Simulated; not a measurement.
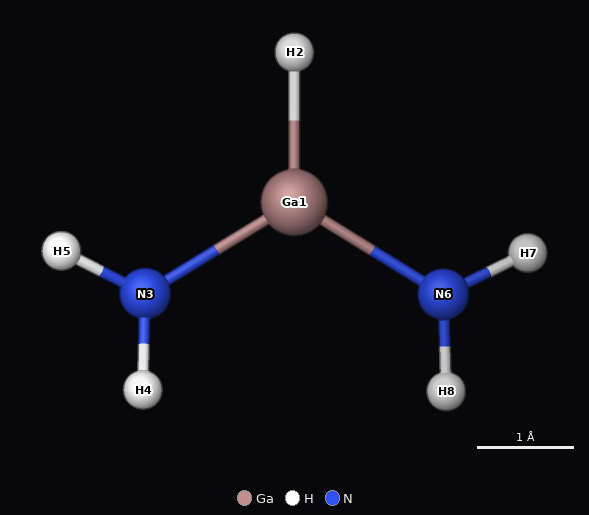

Figure 1. The starting structure (ball-and-stick view, seen at a tilt; atoms are numbered from 1 in the order of the input). Sticks mark near contacts. Bond lengths as drawn: Ga–H 1.56 Å, Ga–N 1.83 Å and H–N 1.02 Å.

## Molecular dynamics of GaN2H5 (part 1 of 3)

- system: GaN2H5
- method: RKS PBE/def2-SVP

It belongs to a series of runs on one base structure; here: dynamics from the start. Figures and captions count atoms from 1; the log counts them from 0 in places.

### Input file
```yaml
crystal:
  periodic: [false, false, false]
  atoms:
    - { symbol: Ga, position_ang: [-0.001922, 0.03883, 0.0031] }
    - { symbol: H, position_ang: [-0.010136, 0.136754, 1.564435] }
    - { symbol: "N", position_ang: [1.56412, 0.016638, -0.946861] }
    - { symbol: H, position_ang: [1.603121, 0.11698, -1.962555] }
    - { symbol: H, position_ang: [2.453105, 0.279744, -0.519551] }
    - { symbol: "N", position_ang: [-1.55847, -0.063062, -0.955354] }
    - { symbol: H, position_ang: [-2.456703, -0.252497, -0.508975] }
    - { symbol: H, position_ang: [-1.593116, -0.273387, -1.95424] }
basis:
  gaussian: { orbitals: def2-SVP }
hamiltonian:
  xc: pbe
md:
  timestep: 0.5
  n_steps: 250
  ensemble: nve
  temperature: 1000.0
  initial_velocities: maxwell_boltzmann
  seed: 905167
```

Launch command:
```bash
dft run input.yaml --threads 2 --pin off --max-ram 3072MiB --backend cpu --events-out ev --progress --plain --runs-dir out
```

### The program's output
```
Engine: dft, x86_64-unknown-linux-gnu
Functional definition: PBE
  parameter kappa = 0.804
  parameter beta = 0.06672455060314922
  exchange = pbe_x(kappa = kappa, mu = beta*pi^2/3)
  correlation = pbe_c(beta = beta)
989 factors; their error is unknown
mean field evaluation 1: about -55402.6322 eV, gradient 9.4e1 eV
mean field evaluation 2: about -55316.6590 eV, gradient 1.8e2 eV
mean field evaluation 4: about -55419.2377 eV, gradient 1.3e1 eV
mean field evaluation 8: about -55419.6164 eV, gradient 1.0e-1 eV
mean field evaluation 16: about -55419.5668 eV, gradient 1.0e-5 eV
mean field -55419.56678921 eV, -2036.6315147719 hartree, gradient 1.0e-5 eV, S^2 0.000000; 0 other end points of the search recorded, 0 dependent functions left out
the calculation of the forces begins
reference -55419.56682773 eV, -2036.6315161874 hartree; 25, 25 occupied and 60, 60 virtual orbitals, 989 factors
md step     0: t =     0.00 fs  T =  1000.0 K  F+E_penalty+E_count = -55419.56678921 eV  E_kin = 0.775560 eV  conserved = -55418.79122922 eV  (26 SCF iters)
these checks for a lower state are left out or cut short: starts, cluster_reference, orbital_swaps, neighbouring_geometries, increment
989 factors; their error is unknown
mean field -55419.54702737 eV, -2036.6307885378 hartree, gradient 1.7e-5 eV, S^2 0.000000; 0 other end points of the search recorded, 0 dependent functions left out
the calculation of the forces begins
reference -55419.54706597 eV, -2036.6307899563 hartree; 25, 25 occupied and 60, 60 virtual orbitals, 989 factors
md step     1: t =     0.50 fs  T =   975.0 K  F+E_penalty+E_count = -55419.54702737 eV  E_kin = 0.756207 eV  conserved = -55418.79082052 eV  (27 SCF iters)
[... from here on the SCF iterations and repeated set-up lines of each step are left out, up to the last step ...]
md step     2: t =     1.00 fs  T =   907.6 K  F+E_penalty+E_count = -55419.49377134 eV  E_kin = 0.703888 eV  conserved = -55418.78988324 eV  (27 SCF iters)
md step     3: t =     1.50 fs  T =   815.9 K  F+E_penalty+E_count = -55419.42159844 eV  E_kin = 0.632781 eV  conserved = -55418.78881777 eV  (27 SCF iters)
md step     4: t =     2.00 fs  T =   721.3 K  F+E_penalty+E_count = -55419.34734876 eV  E_kin = 0.559395 eV  conserved = -55418.78795329 eV  (28 SCF iters)
md step     5: t =     2.50 fs  T =   641.3 K  F+E_penalty+E_count = -55419.28487386 eV  E_kin = 0.497398 eV  conserved = -55418.78747591 eV  (28 SCF iters)
md step     6: t =     3.00 fs  T =   586.1 K  F+E_penalty+E_count = -55419.24196945 eV  E_kin = 0.454545 eV  conserved = -55418.78742443 eV  (28 SCF iters)
md step     7: t =     3.50 fs  T =   556.8 K  F+E_penalty+E_count = -55419.21959188 eV  E_kin = 0.431848 eV  conserved = -55418.78774392 eV  (28 SCF iters)
md step     8: t =     4.00 fs  T =   547.2 K  F+E_penalty+E_count = -55419.21269803 eV  E_kin = 0.424370 eV  conserved = -55418.78832765 eV  (27 SCF iters)
md step     9: t =     4.50 fs  T =   545.5 K  F+E_penalty+E_count = -55419.21208328 eV  E_kin = 0.423070 eV  conserved = -55418.78901286 eV  (30 SCF iters)
md step    10: t =     5.00 fs  T =   538.5 K  F+E_penalty+E_count = -55419.20719339 eV  E_kin = 0.417647 eV  conserved = -55418.78954656 eV  (29 SCF iters)
md step    11: t =     5.50 fs  T =   516.6 K  F+E_penalty+E_count = -55419.19027416 eV  E_kin = 0.400676 eV  conserved = -55418.78959793 eV  (29 SCF iters)
md step    12: t =     6.00 fs  T =   480.2 K  F+E_penalty+E_count = -55419.16137839 eV  E_kin = 0.372442 eV  conserved = -55418.78893638 eV  (30 SCF iters)
md step    13: t =     6.50 fs  T =   443.1 K  F+E_penalty+E_count = -55419.13139419 eV  E_kin = 0.343647 eV  conserved = -55418.78774717 eV  (30 SCF iters)
md step    14: t =     7.00 fs  T =   428.0 K  F+E_penalty+E_count = -55419.11866099 eV  E_kin = 0.331917 eV  conserved = -55418.78674447 eV  (28 SCF iters)
md step    15: t =     7.50 fs  T =   453.1 K  F+E_penalty+E_count = -55419.13812537 eV  E_kin = 0.351423 eV  conserved = -55418.78670226 eV  (28 SCF iters)
md step    16: t =     8.00 fs  T =   518.8 K  F+E_penalty+E_count = -55419.19006612 eV  E_kin = 0.402326 eV  conserved = -55418.78774049 eV  (28 SCF iters)
md step    17: t =     8.50 fs  T =   604.9 K  F+E_penalty+E_count = -55419.25837820 eV  E_kin = 0.469147 eV  conserved = -55418.78923123 eV  (29 SCF iters)
md step    18: t =     9.00 fs  T =   682.6 K  F+E_penalty+E_count = -55419.31980695 eV  E_kin = 0.529418 eV  conserved = -55418.79038908 eV  (28 SCF iters)
md step    19: t =     9.50 fs  T =   728.5 K  F+E_penalty+E_count = -55419.35582021 eV  E_kin = 0.565015 eV  conserved = -55418.79080566 eV  (28 SCF iters)
md step    20: t =    10.00 fs  T =   733.3 K  F+E_penalty+E_count = -55419.35921388 eV  E_kin = 0.568706 eV  conserved = -55418.79050783 eV  (29 SCF iters)
md step    21: t =    10.50 fs  T =   701.8 K  F+E_penalty+E_count = -55419.33408419 eV  E_kin = 0.544320 eV  conserved = -55418.78976379 eV  (28 SCF iters)
md step    22: t =    11.00 fs  T =   648.5 K  F+E_penalty+E_count = -55419.29183051 eV  E_kin = 0.502935 eV  conserved = -55418.78889531 eV  (29 SCF iters)
md step    23: t =    11.50 fs  T =   590.4 K  F+E_penalty+E_count = -55419.24608201 eV  E_kin = 0.457909 eV  conserved = -55418.78817295 eV  (29 SCF iters)
md step    24: t =    12.00 fs  T =   542.3 K  F+E_penalty+E_count = -55419.20833006 eV  E_kin = 0.420563 eV  conserved = -55418.78776718 eV  (29 SCF iters)
md step    25: t =    12.50 fs  T =   512.4 K  F+E_penalty+E_count = -55419.18511728 eV  E_kin = 0.397378 eV  conserved = -55418.78773947 eV  (30 SCF iters)
md step    26: t =    13.00 fs  T =   501.5 K  F+E_penalty+E_count = -55419.17697247 eV  E_kin = 0.388911 eV  conserved = -55418.78806153 eV  (30 SCF iters)
md step    27: t =    13.50 fs  T =   503.1 K  F+E_penalty+E_count = -55419.17884975 eV  E_kin = 0.390214 eV  conserved = -55418.78863617 eV  (28 SCF iters)
md step    28: t =    14.00 fs  T =   506.1 K  F+E_penalty+E_count = -55419.18178659 eV  E_kin = 0.392497 eV  conserved = -55418.78928996 eV  (28 SCF iters)
md step    29: t =    14.50 fs  T =   497.8 K  F+E_penalty+E_count = -55419.17581958 eV  E_kin = 0.386063 eV  conserved = -55418.78975641 eV  (30 SCF iters)
md step    30: t =    15.00 fs  T =   470.0 K  F+E_penalty+E_count = -55419.15425419 eV  E_kin = 0.364533 eV  conserved = -55418.78972112 eV  (29 SCF iters)
md step    31: t =    15.50 fs  T =   424.7 K  F+E_penalty+E_count = -55419.11836002 eV  E_kin = 0.329346 eV  conserved = -55418.78901403 eV  (29 SCF iters)
md step    32: t =    16.00 fs  T =   376.1 K  F+E_penalty+E_count = -55419.07952538 eV  E_kin = 0.291652 eV  conserved = -55418.78787367 eV  (29 SCF iters)
md step    33: t =    16.50 fs  T =   345.9 K  F+E_penalty+E_count = -55419.05522840 eV  E_kin = 0.268264 eV  conserved = -55418.78696411 eV  (29 SCF iters)
md step    34: t =    17.00 fs  T =   350.9 K  F+E_penalty+E_count = -55419.05904081 eV  E_kin = 0.272126 eV  conserved = -55418.78691461 eV  (30 SCF iters)
md step    35: t =    17.50 fs  T =   391.6 K  F+E_penalty+E_count = -55419.09145344 eV  E_kin = 0.303689 eV  conserved = -55418.78776397 eV  (30 SCF iters)
md step    36: t =    18.00 fs  T =   451.8 K  F+E_penalty+E_count = -55419.13931318 eV  E_kin = 0.350360 eV  conserved = -55418.78895350 eV  (28 SCF iters)
md step    37: t =    18.50 fs  T =   508.3 K  F+E_penalty+E_count = -55419.18405356 eV  E_kin = 0.394232 eV  conserved = -55418.78982123 eV  (27 SCF iters)
md step    38: t =    19.00 fs  T =   543.7 K  F+E_penalty+E_count = -55419.21171766 eV  E_kin = 0.421686 eV  conserved = -55418.79003196 eV  (29 SCF iters)
md step    39: t =    19.50 fs  T =   552.7 K  F+E_penalty+E_count = -55419.21832784 eV  E_kin = 0.428674 eV  conserved = -55418.78965426 eV  (28 SCF iters)
md step    40: t =    20.00 fs  T =   541.7 K  F+E_penalty+E_count = -55419.20914423 eV  E_kin = 0.420146 eV  conserved = -55418.78899847 eV  (28 SCF iters)
md step    41: t =    20.50 fs  T =   523.1 K  F+E_penalty+E_count = -55419.19408213 eV  E_kin = 0.405686 eV  conserved = -55418.78839640 eV  (29 SCF iters)
md step    42: t =    21.00 fs  T =   508.7 K  F+E_penalty+E_count = -55419.18256955 eV  E_kin = 0.394513 eV  conserved = -55418.78805637 eV  (29 SCF iters)
md step    43: t =    21.50 fs  T =   505.7 K  F+E_penalty+E_count = -55419.18019388 eV  E_kin = 0.392171 eV  conserved = -55418.78802266 eV  (30 SCF iters)
md step    44: t =    22.00 fs  T =   515.2 K  F+E_penalty+E_count = -55419.18780043 eV  E_kin = 0.399563 eV  conserved = -55418.78823755 eV  (30 SCF iters)
md step    45: t =    22.50 fs  T =   533.3 K  F+E_penalty+E_count = -55419.20221681 eV  E_kin = 0.413591 eV  conserved = -55418.78862538 eV  (29 SCF iters)
md step    46: t =    23.00 fs  T =   552.3 K  F+E_penalty+E_count = -55419.21743106 eV  E_kin = 0.428312 eV  conserved = -55418.78911914 eV  (28 SCF iters)
md step    47: t =    23.50 fs  T =   562.4 K  F+E_penalty+E_count = -55419.22580411 eV  E_kin = 0.436184 eV  conserved = -55418.78962024 eV  (29 SCF iters)
md step    48: t =    24.00 fs  T =   554.3 K  F+E_penalty+E_count = -55419.21982908 eV  E_kin = 0.429883 eV  conserved = -55418.78994632 eV  (30 SCF iters)
md step    49: t =    24.50 fs  T =   522.5 K  F+E_penalty+E_count = -55419.19507025 eV  E_kin = 0.405213 eV  conserved = -55418.78985682 eV  (29 SCF iters)
md step    50: t =    25.00 fs  T =   470.0 K  F+E_penalty+E_count = -55419.15370404 eV  E_kin = 0.364479 eV  conserved = -55418.78922553 eV  (29 SCF iters)
md step    51: t =    25.50 fs  T =   409.8 K  F+E_penalty+E_count = -55419.10605559 eV  E_kin = 0.317788 eV  conserved = -55418.78826717 eV  (29 SCF iters)
md step    52: t =    26.00 fs  T =   360.4 K  F+E_penalty+E_count = -55419.06703348 eV  E_kin = 0.279505 eV  conserved = -55418.78752892 eV  (30 SCF iters)
md step    53: t =    26.50 fs  T =   335.9 K  F+E_penalty+E_count = -55419.04799400 eV  E_kin = 0.260531 eV  conserved = -55418.78746252 eV  (30 SCF iters)
md step    54: t =    27.00 fs  T =   338.0 K  F+E_penalty+E_count = -55419.05015338 eV  E_kin = 0.262151 eV  conserved = -55418.78800227 eV  (30 SCF iters)
md step    55: t =    27.50 fs  T =   356.8 K  F+E_penalty+E_count = -55419.06543015 eV  E_kin = 0.276753 eV  conserved = -55418.78867752 eV  (29 SCF iters)
md step    56: t =    28.00 fs  T =   379.3 K  F+E_penalty+E_count = -55419.08324000 eV  E_kin = 0.294159 eV  conserved = -55418.78908067 eV  (29 SCF iters)
md step    57: t =    28.50 fs  T =   396.6 K  F+E_penalty+E_count = -55419.09673395 eV  E_kin = 0.307624 eV  conserved = -55418.78911002 eV  (29 SCF iters)
md step    58: t =    29.00 fs  T =   407.2 K  F+E_penalty+E_count = -55419.10470999 eV  E_kin = 0.315830 eV  conserved = -55418.78887951 eV  (27 SCF iters)
md step    59: t =    29.50 fs  T =   414.7 K  F+E_penalty+E_count = -55419.11014870 eV  E_kin = 0.321592 eV  conserved = -55418.78855639 eV  (30 SCF iters)
md step    60: t =    30.00 fs  T =   424.7 K  F+E_penalty+E_count = -55419.11768745 eV  E_kin = 0.329405 eV  conserved = -55418.78828256 eV  (30 SCF iters)
md step    61: t =    30.50 fs  T =   442.5 K  F+E_penalty+E_count = -55419.13135165 eV  E_kin = 0.343196 eV  conserved = -55418.78815551 eV  (30 SCF iters)
md step    62: t =    31.00 fs  T =   470.3 K  F+E_penalty+E_count = -55419.15298407 eV  E_kin = 0.364768 eV  conserved = -55418.78821604 eV  (30 SCF iters)
md step    63: t =    31.50 fs  T =   506.9 K  F+E_penalty+E_count = -55419.18156714 eV  E_kin = 0.393117 eV  conserved = -55418.78845025 eV  (29 SCF iters)
md step    64: t =    32.00 fs  T =   547.5 K  F+E_penalty+E_count = -55419.21341413 eV  E_kin = 0.424606 eV  conserved = -55418.78880796 eV  (29 SCF iters)
md step    65: t =    32.50 fs  T =   585.1 K  F+E_penalty+E_count = -55419.24296351 eV  E_kin = 0.453746 eV  conserved = -55418.78921766 eV  (29 SCF iters)
md step    66: t =    33.00 fs  T =   611.7 K  F+E_penalty+E_count = -55419.26396030 eV  E_kin = 0.474382 eV  conserved = -55418.78957820 eV  (30 SCF iters)
md step    67: t =    33.50 fs  T =   620.7 K  F+E_penalty+E_count = -55419.27110465 eV  E_kin = 0.481354 eV  conserved = -55418.78975019 eV  (30 SCF iters)
md step    68: t =    34.00 fs  T =   609.3 K  F+E_penalty+E_count = -55419.26218607 eV  E_kin = 0.472581 eV  conserved = -55418.78960492 eV  (29 SCF iters)
md step    69: t =    34.50 fs  T =   581.2 K  F+E_penalty+E_count = -55419.23988355 eV  E_kin = 0.450737 eV  conserved = -55418.78914657 eV  (28 SCF iters)
md step    70: t =    35.00 fs  T =   545.2 K  F+E_penalty+E_count = -55419.21146657 eV  E_kin = 0.422865 eV  conserved = -55418.78860151 eV  (28 SCF iters)
md step    71: t =    35.50 fs  T =   511.9 K  F+E_penalty+E_count = -55419.18531274 eV  E_kin = 0.397017 eV  conserved = -55418.78829596 eV  (29 SCF iters)
md step    72: t =    36.00 fs  T =   487.1 K  F+E_penalty+E_count = -55419.16613958 eV  E_kin = 0.377772 eV  conserved = -55418.78836762 eV  (29 SCF iters)
md step    73: t =    36.50 fs  T =   469.8 K  F+E_penalty+E_count = -55419.15298737 eV  E_kin = 0.364336 eV  conserved = -55418.78865100 eV  (29 SCF iters)
md step    74: t =    37.00 fs  T =   454.7 K  F+E_penalty+E_count = -55419.14152201 eV  E_kin = 0.352626 eV  conserved = -55418.78889579 eV  (29 SCF iters)
md step    75: t =    37.50 fs  T =   436.8 K  F+E_penalty+E_count = -55419.12772945 eV  E_kin = 0.338735 eV  conserved = -55418.78899445 eV  (28 SCF iters)
md step    76: t =    38.00 fs  T =   413.7 K  F+E_penalty+E_count = -55419.10978262 eV  E_kin = 0.320829 eV  conserved = -55418.78895328 eV  (28 SCF iters)
md step    77: t =    38.50 fs  T =   386.2 K  F+E_penalty+E_count = -55419.08830223 eV  E_kin = 0.299554 eV  conserved = -55418.78874838 eV  (27 SCF iters)
md step    78: t =    39.00 fs  T =   358.9 K  F+E_penalty+E_count = -55419.06673805 eV  E_kin = 0.278386 eV  conserved = -55418.78835218 eV  (29 SCF iters)
md step    79: t =    39.50 fs  T =   340.0 K  F+E_penalty+E_count = -55419.05152770 eV  E_kin = 0.263655 eV  conserved = -55418.78787263 eV  (28 SCF iters)
md step    80: t =    40.00 fs  T =   338.7 K  F+E_penalty+E_count = -55419.05025187 eV  E_kin = 0.262690 eV  conserved = -55418.78756178 eV  (28 SCF iters)
md step    81: t =    40.50 fs  T =   361.3 K  F+E_penalty+E_count = -55419.06781779 eV  E_kin = 0.280191 eV  conserved = -55418.78762710 eV  (29 SCF iters)
md step    82: t =    41.00 fs  T =   406.6 K  F+E_penalty+E_count = -55419.10336812 eV  E_kin = 0.315308 eV  conserved = -55418.78806045 eV  (29 SCF iters)
md step    83: t =    41.50 fs  T =   466.3 K  F+E_penalty+E_count = -55419.15033950 eV  E_kin = 0.361662 eV  conserved = -55418.78867737 eV  (30 SCF iters)
md step    84: t =    42.00 fs  T =   528.6 K  F+E_penalty+E_count = -55419.19920050 eV  E_kin = 0.409927 eV  conserved = -55418.78927346 eV  (28 SCF iters)
md step    85: t =    42.50 fs  T =   581.4 K  F+E_penalty+E_count = -55419.24065169 eV  E_kin = 0.450939 eV  conserved = -55418.78971303 eV  (27 SCF iters)
md step    86: t =    43.00 fs  T =   616.4 K  F+E_penalty+E_count = -55419.26796760 eV  E_kin = 0.478077 eV  conserved = -55418.78989076 eV  (28 SCF iters)
md step    87: t =    43.50 fs  T =   630.5 K  F+E_penalty+E_count = -55419.27872093 eV  E_kin = 0.489000 eV  conserved = -55418.78972044 eV  (28 SCF iters)
md step    88: t =    44.00 fs  T =   627.6 K  F+E_penalty+E_count = -55419.27595218 eV  E_kin = 0.486729 eV  conserved = -55418.78922360 eV  (27 SCF iters)
md step    89: t =    44.50 fs  T =   617.4 K  F+E_penalty+E_count = -55419.26750314 eV  E_kin = 0.478857 eV  conserved = -55418.78864572 eV  (28 SCF iters)
md step    90: t =    45.00 fs  T =   610.8 K  F+E_penalty+E_count = -55419.26207749 eV  E_kin = 0.473698 eV  conserved = -55418.78837975 eV  (28 SCF iters)
md step    91: t =    45.50 fs  T =   612.2 K  F+E_penalty+E_count = -55419.26341792 eV  E_kin = 0.474776 eV  conserved = -55418.78864165 eV  (28 SCF iters)
md step    92: t =    46.00 fs  T =   616.3 K  F+E_penalty+E_count = -55419.26725227 eV  E_kin = 0.478015 eV  conserved = -55418.78923777 eV  (28 SCF iters)
md step    93: t =    46.50 fs  T =   611.7 K  F+E_penalty+E_count = -55419.26418611 eV  E_kin = 0.474445 eV  conserved = -55418.78974077 eV  (27 SCF iters)
md step    94: t =    47.00 fs  T =   588.2 K  F+E_penalty+E_count = -55419.24606542 eV  E_kin = 0.456209 eV  conserved = -55418.78985653 eV  (28 SCF iters)
md step    95: t =    47.50 fs  T =   542.9 K  F+E_penalty+E_count = -55419.21062019 eV  E_kin = 0.421060 eV  conserved = -55418.78955978 eV  (28 SCF iters)
md step    96: t =    48.00 fs  T =   481.2 K  F+E_penalty+E_count = -55419.16219132 eV  E_kin = 0.373218 eV  conserved = -55418.78897368 eV  (27 SCF iters)
md step    97: t =    48.50 fs  T =   414.8 K  F+E_penalty+E_count = -55419.10996401 eV  E_kin = 0.321708 eV  conserved = -55418.78825558 eV  (28 SCF iters)
md step    98: t =    49.00 fs  T =   358.1 K  F+E_penalty+E_count = -55419.06536190 eV  E_kin = 0.277764 eV  conserved = -55418.78759773 eV  (28 SCF iters)
md step    99: t =    49.50 fs  T =   324.4 K  F+E_penalty+E_count = -55419.03883477 eV  E_kin = 0.251608 eV  conserved = -55418.78722656 eV  (28 SCF iters)
md step   100: t =    50.00 fs  T =   321.1 K  F+E_penalty+E_count = -55419.03629050 eV  E_kin = 0.248994 eV  conserved = -55418.78729648 eV  (27 SCF iters)
md step   101: t =    50.50 fs  T =   346.8 K  F+E_penalty+E_count = -55419.05676030 eV  E_kin = 0.268990 eV  conserved = -55418.78777055 eV  (30 SCF iters)
md step   102: t =    51.00 fs  T =   392.6 K  F+E_penalty+E_count = -55419.09295156 eV  E_kin = 0.304508 eV  conserved = -55418.78844329 eV  (30 SCF iters)
md step   103: t =    51.50 fs  T =   445.2 K  F+E_penalty+E_count = -55419.13438723 eV  E_kin = 0.345317 eV  conserved = -55418.78907072 eV  (30 SCF iters)
md step   104: t =    52.00 fs  T =   492.3 K  F+E_penalty+E_count = -55419.17124150 eV  E_kin = 0.381774 eV  conserved = -55418.78946800 eV  (28 SCF iters)
md step   105: t =    52.50 fs  T =   525.9 K  F+E_penalty+E_count = -55419.19735352 eV  E_kin = 0.407829 eV  conserved = -55418.78952460 eV  (29 SCF iters)
md step   106: t =    53.00 fs  T =   545.1 K  F+E_penalty+E_count = -55419.21200045 eV  E_kin = 0.422782 eV  conserved = -55418.78921850 eV  (29 SCF iters)
```

Run time: the PBE/def2-SVP dynamics run behind this (8 atoms in its input) needed 2.5 min on 2 threads of Intel Xeon 6975P-C (Granite Rapids), with a peak memory of 0.13 GiB. The host was shared, so the time is rough. The program was a development build.
